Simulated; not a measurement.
# LiW3: from a guess to a relaxed structure

Where does this trial cell of LiW3 go when cell and atoms are let free?

Computed with an electronic-structure code (DFT PBE, scalar-relativistic, plane waves, PAW, unless a step's input says otherwise).

## 1. The system as given

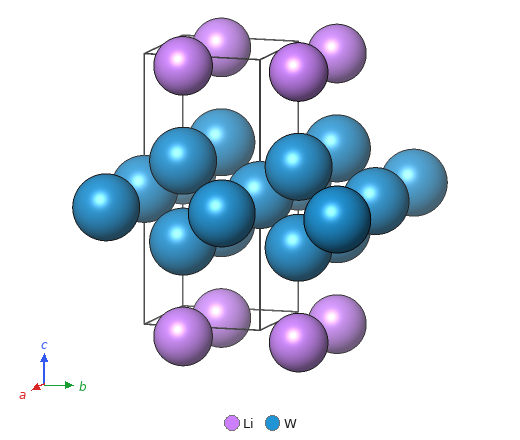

Start, viewed slightly off an axis; lithium purple, tungsten blue. 2×2×1 cells are drawn. Atoms on the faces are drawn again on the opposite ones.

Structure file:

```
CELL_PARAMETERS angstrom
2.99595 0.00000 0.00000
0.00000 2.99595 0.00000
0.00000 0.00000 6.74673
ATOMIC_POSITIONS crystal
Li 0.50000 0.50000 0.00000
W 0.50000 0.50000 0.64949
W 0.50000 0.50000 0.35051
W 0.00000 0.00000 0.50000
```

Recipe of the guess: random cell by space group and Wyckoff sites (P4/mmm, No. 123). Its size is a rough estimate.

## 2. A first look at the guess

input.yaml reads:

```yaml
crystal:
  lattice:
    - [2.99595214, 0.0, 0.0]
    - [0.0, 2.99595214, 0.0]
    - [0.0, 0.0, 6.74672531]
  atoms:
    - { symbol: Li, position: [0.5, 0.5, 0.0] }
    - { symbol: W, position: [0.5, 0.5, 0.64949449] }
    - { symbol: W, position: [0.5, 0.5, 0.35050551] }
    - { symbol: W, position: [0.0, 0.0, 0.5] }
basis:
  ecutwfc: 420
kpoints:
  mp_grid: { grid: [6, 6, 4] }
hamiltonian:
  xc: pbe
scf:
  occupations: { method: gaussian, width: 0.1 }
  lower_state_search: "off"
output:
  forces: true
  stress: true
  eigenvalues: true
```

The run is started by

```console
$ dft run input.yaml --threads 1 --pin off --max-ram 2560MiB --backend cpu --events-out ev --progress --plain --runs-dir out
```

Output, cut to the lines that bear on the results:

```text
Warning: RAYON_NUM_THREADS=1 ignored (pool sized by the plan → 1); use --threads N
[...]
Pseudopotentials: kind: paw
Pseudopotential: Li, paw, valence charge 3, recommended cutoff 420 eV (normal), Li.paw
Pseudopotential: W, paw, valence charge 14, recommended cutoff 420 eV (normal), W.paw
Functional definition: PBE
[...]
Crystal: 4 atoms, lattice volume = 60.557 Å³
Basis set: ecut = 420 eV, 1159 PW (Γ), exchange–correlation on 48×48×96 points (8 copies of the dense FFT grid, shifted against one another)
Bands: 27, of which v1, the nominal top of the filled ones, is band 23 counted from 1 (22 counted from 0)
Symmetry: 16 space group operations
Space group: P4/mmm (ITA 123), of the structure as read, at distance tolerance 3.9e-5 Å
[...]
SCF converged after 9 iterations
Free energy (F): -31345.364889 eV
[...]
E sigma→0 (E₀):  -31345.355214 eV
Entropy (-TS):   -0.019351 eV (-4.838 meV/atom)
Fermi energy:    18.305239 eV
[...]
--- Forces (eV/Å), atoms counted from 1 ---
  atom   1  Li    -0.00000000    -0.00000000     0.00000000
  atom   2  W      0.00000000     0.00000000    20.65940563
  atom   3  W     -0.00000000     0.00000000   -20.65940563
  atom   4  W      0.00000000     0.00000000     0.00000000
[...]
--- Stress (GPa, compression-positive) ---
      120.699889       0.000000       0.000000
        0.000000     120.699889      -0.000000
        0.000000      -0.000000     135.923168
  P = ⅓ Tr σ = 125.7743 GPa (1257.743 kbar)
--- Band table (eV; the first three rows and the last of 30) ---
[... band rows left out ...]
[...]
```

Run time: 2.2 s. Hardware: 1 thread of INTEL XEON PLATINUM 8581C at 2.10GHz (Emerald Rapids), shared host; peak memory 0.37 GiB.

From the probe: pressure 125.8 GPa, largest force 20.66 eV/Å, gap on this mesh none (metal). A cheap, loose relaxation comes first.

(Continued in part 2 of 3.)
